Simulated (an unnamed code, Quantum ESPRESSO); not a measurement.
# Screening and band shifts of honeycomb PbTe, 1 layer, part 3 of 6

Aim: how honeycomb PbTe, 1 layer screens a field along its normal, and what the field does to its bands.

Quantum ESPRESSO 7.5; plane-wave DFT, vdW-DF-cx, GBRV ultrasoft pseudopotentials made under PBE; geometry and cross-check by the unnamed code with PAW datasets.

So far. Step 3 (SCF with pw.x: no field): The run needed 13 iterations to bring the estimated error under 1e-09 Ry; the largest force on any atom, held or free, is 0.14 eV/Å. Step 4 (Electrostatic potential): The vacuum is flat to 0.4 meV/Å, so its level is well defined. Inside the slab the curve depends on the local part of the pseudopotentials; only the vacuum level has a meaning of its own.

## (5) Band structure: no field

A bands run reads the converged density and follows the path given under K_POINTS.

f0.bands.in

```
&control
  prefix = 'f0.bands'
  outdir = './out'
  pseudo_dir = './pseudo'
  calculation = 'bands'
  tefield = .true.
  dipfield = .true.
/
&system
  ibrav = 0
  nat = 2
  ntyp = 2
  ecutwfc = 40
  ecutrho = 200
  input_dft = 'vdw-df-cx'
  occupations = 'smearing'
  smearing = 'fd'
  degauss = 0.004
  edir = 3
  emaxpos = 0.97
  eopreg = 0.04
  eamp = 0.0
  nbnd = 16
/
&electrons
  conv_thr = 1e-07
  mixing_beta = 0.4
  electron_maxstep = 120
  mixing_mode = 'local-TF'
/
ATOMIC_SPECIES
  Te  127.6000  te_pbe_v1.uspp.F.UPF
  Pb  207.2000  pb_pbe_v1.uspp.F.UPF
CELL_PARAMETERS angstrom
  4.33985851211614 0.00000000000000 0.00000000000000
  -2.16992925605807 3.75842772032271 -0.00000000000000
  0.00000000000000 0.00000000000000 18.70000000000000
ATOMIC_POSITIONS crystal
  Te  0.666666666667 0.333333333333 0.455019670102
  Pb  0.333333333333 0.666666666667 0.544980329898
K_POINTS crystal_b
4
  0.0000000000 0.0000000000 0.0000000000 14
  0.5000000000 0.0000000000 0.0000000000 14
  0.3333333333 0.3333333333 0.0000000000 14
  0.0000000000 0.0000000000 0.0000000000 1
```

The run is started by

```console
$ cp -r out/f0.save out/f0.bands.save
$ cp out/f0.xml out/f0.bands.xml
$ OMP_NUM_THREADS=1 mpirun -n 4 pw.x -nk 4 -in f0.bands.in > f0.bands.out
```

Log:

```text
[banner, memory and clock lines left out]
Program PWSCF v.7.5 starts

          URL

     Presently no symmetry can be used with electric field

     IMPORTANT: XC functional enforced from input :
     Exchange-correlation= VDW-DF-CX
                           (   1   4  27   0   1   0   0)
     Any further DFT definition will be discarded
     Please, verify this is what you really want

     Atomic positions and unit cell read from directory:
     ./out/f0.bands.save/

     G-vector sticks info

     bravais-lattice index     =            0
     lattice parameter (alat)  =       8.2011  a.u.
     unit-cell volume          =    2058.3536 (a.u.)^3
     number of atoms/cell      =            2
     number of atomic types    =            2
     number of electrons       =        20.00
     number of Kohn-Sham states=           16
     kinetic-energy cutoff     =      40.0000  Ry
     charge density cutoff     =     200.0000  Ry
     Exchange-correlation= VDW-DF-CX
                           (   1   4  27   0   1   0   0)

     celldm(1)=   8.201144  celldm(2)=   0.000000  celldm(3)=   0.000000
     celldm(4)=   0.000000  celldm(5)=   0.000000  celldm(6)=   0.000000

     crystal axes: (cart. coord. in units of alat)
               a(1) = (   1.000000   0.000000   0.000000 )
               a(2) = (  -0.500000   0.866025  -0.000000 )
               a(3) = (   0.000000   0.000000   4.308896 )

     reciprocal axes: (cart. coord. in units 2 pi/alat)
               b(1) = (  1.000000  0.577350 -0.000000 )
               b(2) = (  0.000000  1.154701  0.000000 )
               b(3) = ( -0.000000  0.000000  0.232078 )

     PseudoPot. # 1 for Te read from file:
     ./pseudo/te_pbe_v1.uspp.F.UPF
     Pseudo is Ultrasoft + core correction, Zval =  6.0
     Generated by new atomic code, or converted to UPF format
     Using radial grid of  891 points,  5 beta functions with:
                l(1) =   0
                l(2) =   0
                l(3) =   1
                l(4) =   1
                l(5) =   2
     Q(r) pseudized with  6 coefficients,  rinner =    1.800   1.800   1.800
                                                       1.800   1.800

     PseudoPot. # 2 for Pb read from file:
     ./pseudo/pb_pbe_v1.uspp.F.UPF
     Pseudo is Ultrasoft + core correction, Zval = 14.0
     Generated by new atomic code, or converted to UPF format
     Using radial grid of  899 points,  6 beta functions with:
                l(1) =   0
                l(2) =   0
                l(3) =   1
                l(4) =   1
                l(5) =   2
                l(6) =   2
     Q(r) pseudized with  6 coefficients,  rinner =    1.000   1.000   1.000
                                                       1.000   1.000

     atomic species   valence    mass     pseudopotential
     Te                6.00   127.60000     Te( 1.00)
     Pb               14.00   207.20000     Pb( 1.00)

     No symmetry found

   Cartesian axes

     site n.     atom                  positions (alat units)
         1        Te     tau(   1) = (   0.5000000   0.2886751   1.9606325  )
         2        Pb     tau(   2) = (  -0.0000000   0.5773503   2.3482637  )

     number of k points=    43  Fermi-Dirac smearing, width (Ry)=  0.0040
                       cart. coord. in units 2pi/alat
        k(    1) = (   0.0000000   0.0000000   0.0000000), wk =   0.0465116
        k(    2) = (   0.0357143   0.0206197   0.0000000), wk =   0.0465116
        k(    3) = (   0.0714286   0.0412393   0.0000000), wk =   0.0465116
        k(    4) = (   0.1071429   0.0618590   0.0000000), wk =   0.0465116
        k(    5) = (   0.1428571   0.0824786   0.0000000), wk =   0.0465116
        k(    6) = (   0.1785714   0.1030983   0.0000000), wk =   0.0465116
        k(    7) = (   0.2142857   0.1237179   0.0000000), wk =   0.0465116
        k(    8) = (   0.2500000   0.1443376   0.0000000), wk =   0.0465116
        k(    9) = (   0.2857143   0.1649572   0.0000000), wk =   0.0465116
        k(   10) = (   0.3214286   0.1855769   0.0000000), wk =   0.0465116
        k(   11) = (   0.3571429   0.2061965   0.0000000), wk =   0.0465116
        k(   12) = (   0.3928571   0.2268162   0.0000000), wk =   0.0465116
        k(   13) = (   0.4285714   0.2474358   0.0000000), wk =   0.0465116
        k(   14) = (   0.4642857   0.2680555   0.0000000), wk =   0.0465116
        k(   15) = (   0.5000000   0.2886751   0.0000000), wk =   0.0465116
        k(   16) = (   0.4880952   0.3092948   0.0000000), wk =   0.0465116
        k(   17) = (   0.4761905   0.3299144   0.0000000), wk =   0.0465116
        k(   18) = (   0.4642857   0.3505341   0.0000000), wk =   0.0465116
        k(   19) = (   0.4523810   0.3711537   0.0000000), wk =   0.0465116
        k(   20) = (   0.4404762   0.3917734   0.0000000), wk =   0.0465116
        k(   21) = (   0.4285714   0.4123930   0.0000000), wk =   0.0465116
        k(   22) = (   0.4166667   0.4330127   0.0000000), wk =   0.0465116
        k(   23) = (   0.4047619   0.4536324   0.0000000), wk =   0.0465116
        k(   24) = (   0.3928571   0.4742520   0.0000000), wk =   0.0465116
        k(   25) = (   0.3809524   0.4948717   0.0000000), wk =   0.0465116
        k(   26) = (   0.3690476   0.5154913   0.0000000), wk =   0.0465116
        k(   27) = (   0.3571429   0.5361110   0.0000000), wk =   0.0465116
        k(   28) = (   0.3452381   0.5567306   0.0000000), wk =   0.0465116
        k(   29) = (   0.3333333   0.5773503   0.0000000), wk =   0.0465116
        k(   30) = (   0.3095238   0.5361110   0.0000000), wk =   0.0465116
        k(   31) = (   0.2857143   0.4948717   0.0000000), wk =   0.0465116
        k(   32) = (   0.2619048   0.4536324   0.0000000), wk =   0.0465116
        k(   33) = (   0.2380952   0.4123930   0.0000000), wk =   0.0465116
        k(   34) = (   0.2142857   0.3711537   0.0000000), wk =   0.0465116
        k(   35) = (   0.1904762   0.3299144   0.0000000), wk =   0.0465116
        k(   36) = (   0.1666667   0.2886751   0.0000000), wk =   0.0465116
        k(   37) = (   0.1428571   0.2474358   0.0000000), wk =   0.0465116
        k(   38) = (   0.1190476   0.2061965   0.0000000), wk =   0.0465116
        k(   39) = (   0.0952381   0.1649572   0.0000000), wk =   0.0465116
        k(   40) = (   0.0714286   0.1237179   0.0000000), wk =   0.0465116
        k(   41) = (   0.0476190   0.0824786   0.0000000), wk =   0.0465116
        k(   42) = (   0.0238095   0.0412393   0.0000000), wk =   0.0465116
        k(   43) = (   0.0000000   0.0000000   0.0000000), wk =   0.0465116

     Dense  grid:    98367 G-vectors     FFT dimensions: (  40,  40, 160)

[...]
k = 0.2500 0.1443 0.0000 (  8776 PWs)   bands (ev):

   -18.6801 -18.6493 -18.6267 -18.6151 -18.6010 -12.9700  -9.2232  -4.2858
    -3.0730  -2.7378  -0.5716   1.0585   1.5425   1.8364   2.6954   3.1672

          k = 0.2857 0.1650 0.0000 (  8790 PWs)   bands (ev):

   -18.6840 -18.6466 -18.6287 -18.6143 -18.5983 -12.8382  -9.3196  -4.4650
    -3.1832  -2.8353  -0.6069   1.0782   1.5681   1.9842   2.8601   3.3014

          k = 0.3214 0.1856 0.0000 (  8788 PWs)   bands (ev):

   -18.6878 -18.6443 -18.6304 -18.6132 -18.5957 -12.7005  -9.4327  -4.5949
    -3.2823  -2.9582  -0.5995   1.0363   1.5789   2.1534   3.0612   3.4031

          k = 0.3571 0.2062 0.0000 (  8790 PWs)   bands (ev):

   -18.6913 -18.6425 -18.6320 -18.6120 -18.5933 -12.5634  -9.5553  -4.6785
    -3.3671  -3.0941  -0.5549   0.9477   1.5793   2.3514   3.2940   3.4600

          k = 0.3929 0.2268 0.0000 (  8798 PWs)   bands (ev):

   -18.6942 -18.6412 -18.6332 -18.6107 -18.5913 -12.4359  -9.6765  -4.7230
    -3.4352  -3.2273  -0.4858   0.8375   1.5740   2.5705   3.4471   3.5849

          k = 0.4286 0.2474 0.0000 (  8804 PWs)   bands (ev):

   -18.6964 -18.6404 -18.6341 -18.6097 -18.5898 -12.3296  -9.7814  -4.7396
    -3.4850  -3.3408  -0.4096   0.7303   1.5671   2.7874   3.4586   3.8720

          k = 0.4643 0.2681 0.0000 (  8814 PWs)   bands (ev):

   -18.6978 -18.6399 -18.6347 -18.6090 -18.5889 -12.2580  -9.8536  -4.7415
    -3.5153  -3.4180  -0.3477   0.6500   1.5617   2.9523   3.5141   4.0757

          k = 0.5000 0.2887 0.0000 (  8826 PWs)   bands (ev):

   -18.6983 -18.6398 -18.6349 -18.6087 -18.5886 -12.2325  -9.8796  -4.7405
    -3.5255  -3.4454  -0.3233   0.6196   1.5596   3.0101   3.5915   3.9347

          k = 0.4881 0.3093 0.0000 (  8804 PWs)   bands (ev):

   -18.6981 -18.6399 -18.6348 -18.6088 -18.5886 -12.2302  -9.8806  -4.7400
    -3.5496  -3.4362  -0.3037   0.6232   1.5422   3.0168   3.5982   3.9404

          k = 0.4762 0.3299 0.0000 (  8808 PWs)   bands (ev):

   -18.6978 -18.6402 -18.6345 -18.6091 -18.5886 -12.2234  -9.8838  -4.7388
    -3.6055  -3.4225  -0.2488   0.6350   1.4935   3.0371   3.6177   3.9569

          k = 0.4643 0.3505 0.0000 (  8790 PWs)   bands (ev):

   -18.6973 -18.6407 -18.6340 -18.6095 -18.5887 -12.2123  -9.8891  -4.7378
    -3.6786  -3.4131  -0.1694   0.6575   1.4224   3.0715   3.6481   3.9832

          k = 0.4524 0.3712 0.0000 (  8790 PWs)   bands (ev):

   -18.6966 -18.6414 -18.6334 -18.6101 -18.5888 -12.1972  -9.8966  -4.7386
    -3.7600  -3.4084  -0.0829   0.6964   1.3414   3.1205   3.6876   4.0184

          k = 0.4405 0.3918 0.0000 (  8798 PWs)   bands (ev):

   -18.6958 -18.6421 -18.6326 -18.6108 -18.5888 -12.1783  -9.9063  -4.7436
    -3.8410  -3.4080  -0.0104   0.7592   1.2630   3.1851   3.7352   4.0616

          k = 0.4286 0.4124 0.0000 (  8792 PWs)   bands (ev):

   -18.6949 -18.6430 -18.6317 -18.6116 -18.5889 -12.1565  -9.9182  -4.7554
    -3.9131  -3.4118   0.0298   0.8511   1.1978   3.2661   3.7906   4.1126

          k = 0.4167 0.4330 0.0000 (  8806 PWs)   bands (ev):

   -18.6940 -18.6439 -18.6306 -18.6126 -18.5890 -12.1322  -9.9320  -4.7763
    -3.9688  -3.4202   0.0321   0.9665   1.1532   3.3637   3.8537   4.1711

          k = 0.4048 0.4536 0.0000 (  8808 PWs)   bands (ev):

   -18.6931 -18.6448 -18.6294 -18.6137 -18.5891 -12.1065  -9.9475  -4.8067
    -4.0039  -3.4338   0.0040   1.0830   1.1393   3.4770   3.9242   4.2370

          k = 0.3929 0.4743 0.0000 (  8800 PWs)   bands (ev):

   -18.6923 -18.6456 -18.6281 -18.6148 -18.5893 -12.0805  -9.9641  -4.8444
    -4.0176  -3.4528  -0.0420   1.1114   1.2274   3.6023   4.0015   4.3097

          k = 0.3810 0.4949 0.0000 (  8792 PWs)   bands (ev):

   -18.6916 -18.6463 -18.6268 -18.6160 -18.5893 -12.0554  -9.9810  -4.8848
    -4.0128  -3.4774  -0.0937   1.1203   1.3319   3.7319   4.0831   4.3866

          k = 0.3690 0.5155 0.0000 (  8794 PWs)   bands (ev):

   -18.6911 -18.6469 -18.6255 -18.6171 -18.5894 -12.0328  -9.9969  -4.9226
    -3.9946  -3.5063  -0.1418   1.1358   1.4134   3.8540   4.1649   4.4592

          k = 0.3571 0.5361 0.0000 (  8808 PWs)   bands (ev):

   -18.6907 -18.6473 -18.6242 -18.6183 -18.5895 -12.0144 -10.0105  -4.9533
    -3.9693  -3.5368  -0.1798   1.1544   1.4672   3.9546   4.2423   4.5089

          k = 0.3452 0.5567 0.0000 (  8804 PWs)   bands (ev):

   -18.6905 -18.6475 -18.6232 -18.6192 -18.5895 -12.0020 -10.0200  -4.9734
    -3.9457  -3.5627  -0.2039   1.1707   1.4944   4.0224   4.3129   4.5183

          k = 0.3333 0.5774 0.0000 (  8784 PWs)   bands (ev):

   -18.6905 -18.6476 -18.6227 -18.6196 -18.5895 -11.9976 -10.0236  -4.9804
    -3.9351  -3.5738  -0.2121   1.1779   1.5013   4.0489   4.3509   4.5025

          k = 0.3095 0.5361 0.0000 (  8798 PWs)   bands (ev):

   -18.6906 -18.6474 -18.6239 -18.6186 -18.5895 -12.0182 -10.0062  -4.9505
    -3.9844  -3.5216  -0.1803   1.1346   1.4951   3.8842   4.3263   4.5316

          k = 0.2857 0.4949 0.0000 (  8776 PWs)   bands (ev):

   -18.6907 -18.6469 -18.6256 -18.6173 -18.5896 -12.0836  -9.9495  -4.8599
    -4.0972  -3.3959  -0.0949   1.0051   1.5000   3.5289   4.3162   4.5124

          k = 0.2619 0.4536 0.0000 (  8790 PWs)   bands (ev):

   -18.6903 -18.6464 -18.6270 -18.6166 -18.5900 -12.1915  -9.8540  -4.7117
    -4.2184  -3.2429   0.0153   0.8495   1.5000   3.1621   4.0933   4.2511

          k = 0.2381 0.4124 0.0000 (  8782 PWs)   bands (ev):

   -18.6893 -18.6462 -18.6279 -18.6163 -18.5909 -12.3318  -9.7293  -4.5142
    -4.3149  -3.0857   0.0907   0.7534   1.4754   2.8216   3.7667   4.0080

          k = 0.2143 0.3712 0.0000 (  8786 PWs)   bands (ev):

   -18.6875 -18.6465 -18.6281 -18.6163 -18.5925 -12.4917  -9.5895  -4.3802
    -4.2622  -2.9385   0.0651   0.7865   1.4241   2.5179   3.4561   3.7657

          k = 0.1905 0.3299 0.0000 (  8788 PWs)   bands (ev):

   -18.6849 -18.6474 -18.6278 -18.6165 -18.5948 -12.6589  -9.4493  -4.3712
    -3.9942  -2.8121  -0.0273   0.8960   1.3616   2.2559   3.1775   3.5426

          k = 0.1667 0.2887 0.0000 (  8794 PWs)   bands (ev):

   -18.6817 -18.6490 -18.6268 -18.6166 -18.5977 -12.8235  -9.3210  -4.2964
    -3.7048  -2.7143  -0.1197   0.9649   1.3273   2.0374   2.9338   3.3415

          k = 0.1429 0.2474 0.0000 (  8788 PWs)   bands (ev):

   -18.6781 -18.6512 -18.6254 -18.6166 -18.6010 -12.9778  -9.2134  -4.1474
    -3.4133  -2.6486  -0.1844   0.9321   1.3396   1.8593   2.7256   3.1569

          k = 0.1190 0.2062 0.0000 (  8783 PWs)   bands (ev):

   -18.6745 -18.6539 -18.6235 -18.6166 -18.6042 -13.1161  -9.1301  -3.9260
    -3.1385  -2.6125  -0.2247   0.8563   1.3355   1.7078   2.5496   2.9861

          k = 0.0952 0.1650 0.0000 (  8799 PWs)   bands (ev):

   -18.6710 -18.6568 -18.6215 -18.6165 -18.6072 -13.2340  -9.0707  -3.6420
    -2.8990  -2.5989  -0.2736   0.8100   1.2920   1.5586   2.3991   2.8336

          k = 0.0714 0.1237 0.0000 (  8813 PWs)   bands (ev):

   -18.6681 -18.6596 -18.6196 -18.6164 -18.6097 -13.3286  -9.0315  -3.3156
    -2.7105  -2.5955  -0.3842   0.8445   1.2319   1.4044   2.2722   2.7047

          k = 0.0476 0.0825 0.0000 (  8811 PWs)   bands (ev):

   -18.6659 -18.6619 -18.6179 -18.6163 -18.6116 -13.3976  -9.0079  -2.9873
    -2.6039  -2.5617  -0.5761   0.9621   1.1758   1.2700   2.1754   2.5998

          k = 0.0238 0.0412 0.0000 (  8837 PWs)   bands (ev):

   -18.6645 -18.6634 -18.6167 -18.6162 -18.6128 -13.4395  -8.9956  -2.7596
    -2.5399  -2.4905  -0.7893   1.0961   1.1337   1.1876   2.1150   2.5225

          k = 0.0000 0.0000 0.0000 (  8849 PWs)   bands (ev):

   -18.6640 -18.6640 -18.6162 -18.6162 -18.6133 -13.4536  -8.9919  -2.7106
    -2.4656  -2.4656  -0.8914   1.1080   1.1637   1.1637   2.0944   2.4916

     XML data file, pseudopotentials, collected wavefunctions

Note: The following floating-point exceptions are signalling: IEEE_UNDERFLOW_FLAG
Note: The following floating-point exceptions are signalling: IEEE_UNDERFLOW_FLAG
Note: The following floating-point exceptions are signalling: IEEE_UNDERFLOW_FLAG
Note: The following floating-point exceptions are signalling: IEEE_UNDERFLOW_FLAG
[key lines of the parts left out:]
Dipole field          0.0014 Ry au,
```

Read from the output:

```
conduction bottom, on the run's zero : -0.8914 eV
```

Band numbers count within the set of bands kept for display. The electronic bands at the labelled points (eV, zero at the highest filled level of the SCF mesh; v1 is the highest filled band, c1 the lowest empty one):

```csv
point,v4,v3,v2,v1,c1,c2,c3,c4
Γ,-6.53,-0.24,0.00,0.00,1.57,3.57,3.63,3.63
M,-7.41,-2.27,-1.06,-0.98,2.14,3.09,4.03,5.48
K,-7.56,-2.51,-1.47,-1.11,2.25,3.64,3.97,6.51
Γ,-6.53,-0.24,0.00,0.00,1.57,3.57,3.63,3.63
```

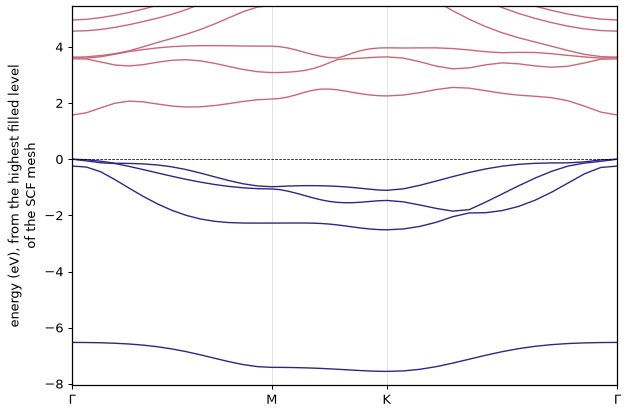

Electronic bands along the path; lines of filled and empty bands in two colours.

Along this path the valence top lies at Γ and the conduction bottom at Γ.

## (6) SCF with pw.x: field 0.1 V/Å

eamp is the field in Hartree atomic units (1 a.u. = 51.42 V/Å). With dipfield on, it is the field in the vacuum beside an isolated sheet. The run starts from the density of the one before.

f1.in

```
&control
  prefix = 'f1'
  outdir = './out'
  pseudo_dir = './pseudo'
  calculation = 'scf'
  tprnfor = .true.
  tefield = .true.
  dipfield = .true.
/
&system
  ibrav = 0
  nat = 2
  ntyp = 2
  ecutwfc = 40
  ecutrho = 200
  input_dft = 'vdw-df-cx'
  occupations = 'smearing'
  smearing = 'fd'
  degauss = 0.004
  edir = 3
  emaxpos = 0.97
  eopreg = 0.04
  eamp = 0.00194469
/
&electrons
  conv_thr = 1e-09
  mixing_beta = 0.4
  electron_maxstep = 120
  mixing_mode = 'plain'
  startingpot = 'file'
/
ATOMIC_SPECIES
  Te  127.6000  te_pbe_v1.uspp.F.UPF
  Pb  207.2000  pb_pbe_v1.uspp.F.UPF
CELL_PARAMETERS angstrom
  4.33985851211614 0.00000000000000 0.00000000000000
  -2.16992925605807 3.75842772032271 -0.00000000000000
  0.00000000000000 0.00000000000000 18.70000000000000
ATOMIC_POSITIONS crystal
  Te  0.666666666667 0.333333333333 0.455019670102
  Pb  0.333333333333 0.666666666667 0.544980329898
K_POINTS automatic
  6 6 1 0 0 0
```

The run is started by

```console
$ cp -r out/f0.save out/f1.save
$ OMP_NUM_THREADS=1 mpirun -n 4 pw.x -nk 2 -in f1.in > f1.out
```

Log:

```text
[banner, memory and clock lines left out]
Program PWSCF v.7.5 starts
[...]
number of electrons       =        20.00
     number of Kohn-Sham states=           14
     kinetic-energy cutoff     =      40.0000  Ry
     charge density cutoff     =     200.0000  Ry
[...]
number of k points=    20  Fermi-Dirac smearing, width (Ry)=  0.0040
[...]
Dense  grid:    98367 G-vectors     FFT dimensions: (  40,  40, 160)
[...]
The initial density is read from file :
[...]
negative rho (up, down):  1.900E-02 0.000E+00
[...]
Starting wfcs are   13 randomized atomic wfcs +    1 random wfcs
[...]
negative rho (up, down):  1.867E-02 0.000E+00
[...]
estimated scf accuracy    <       0.00706523 Ry
[...]
negative rho (up, down):  1.867E-02 0.000E+00
[...]
estimated scf accuracy    <       0.03767639 Ry
[...]
negative rho (up, down):  1.858E-02 0.000E+00
[...]
estimated scf accuracy    <       0.00001355 Ry
[...]
negative rho (up, down):  1.866E-02 0.000E+00
[...]
estimated scf accuracy    <       0.00002748 Ry
[...]
negative rho (up, down):  1.889E-02 0.000E+00
[...]
estimated scf accuracy    <       0.00001530 Ry
[...]
negative rho (up, down):  1.898E-02 0.000E+00
[...]
estimated scf accuracy    <       0.00000108 Ry
[...]
negative rho (up, down):  1.900E-02 0.000E+00
[...]
estimated scf accuracy    <       0.00000011 Ry
[...]
negative rho (up, down):  1.900E-02 0.000E+00
[...]
estimated scf accuracy    <       0.00000001 Ry
[...]
negative rho (up, down):  1.900E-02 0.000E+00
[...]
estimated scf accuracy    <          3.3E-09 Ry
[...]
negative rho (up, down):  1.901E-02 0.000E+00
[...]
estimated scf accuracy    <          1.7E-09 Ry
[...]
negative rho (up, down):  1.901E-02 0.000E+00
[...]
Computed dipole along edir(3) :
        Dipole                0.3109 Ry au,          0.7903 Debye
        Dipole field          0.0019 Ry au,
        E field amplitude [Ha a.u.]:  1.9447E-03
        Potential amp.        0.0032 Ry
        Total length         33.9244 bohr
[...]
the Fermi energy is    -1.6198 ev
!    total energy              =    -190.21421249 Ry
     estimated scf accuracy    <          5.3E-10 Ry
     smearing contrib. (-TS)   =      -0.00000000 Ry
     internal energy E=F+TS    =    -190.21421248 Ry
[...]
one-electron contribution =    -395.05776836 Ry
     hartree contribution      =     202.86010394 Ry
     xc contribution           =     -77.24581237 Ry
     ewald contribution        =      79.22988341 Ry
     electric field correction =      -0.00061910 Ry
     convergence has been achieved in  11 iterations
     negative rho (up, down):  1.901E-02 0.000E+00
[...]
Total force =     0.007546     Total SCF correction =     0.000077
[...]
```

Read from the output:

* free energy: -2587.9962 eV
* Fermi energy: -1.620 eV
* dipole along the normal: 0.1645 e·Å
* valence top, on the run's zero: -2.444 eV
* conduction bottom, on the run's zero: -0.8412 eV
* gap by band count: 1.603 eV

The dipole goes from 0.1241 to 0.1645 e Å, 0.4047 e Å per V/Å.

## (7) Potential by pp.x

f1.pot.in

```
&inputpp
  prefix = 'f1'
  outdir = './out'
  filplot = 'f1.pot.dat'
  plot_num = 11
/
```

The run is started by

```console
$ OMP_NUM_THREADS=1 mpirun -n 4 pp.x -in f1.pot.in > f1.pot.out
```

This step gave:

- slope of the potential above: 0.1003 eV/Å
- upper vacuum line continued to the top atoms, over the valence top: 4.275 eV
- slope of the potential below: 0.09990 eV/Å
- lower vacuum line continued to the bottom atoms, over the valence top: 5.933 eV

The slope in the vacuum is 0.100 eV/Å for an applied 0.10 V/Å, as it should be.

(Part 3 of 6 ends here.)

[Logs are printed without paths, hosts, clocks, repeated set-up lines and the standing remarks that a program may print on its own settings, such as how far it seeks lower states.]

[Hosts, paths, dates, database ids (printed as entryN), source tags and the programs' standing remarks are cut or masked in the printed files.]

[Maps of the electrostatic potential energy from the unnamed code leave out the sawtooth potential of an applied field or a dipole correction, so their vacuum need not be flat; planar profiles and work functions include it.]
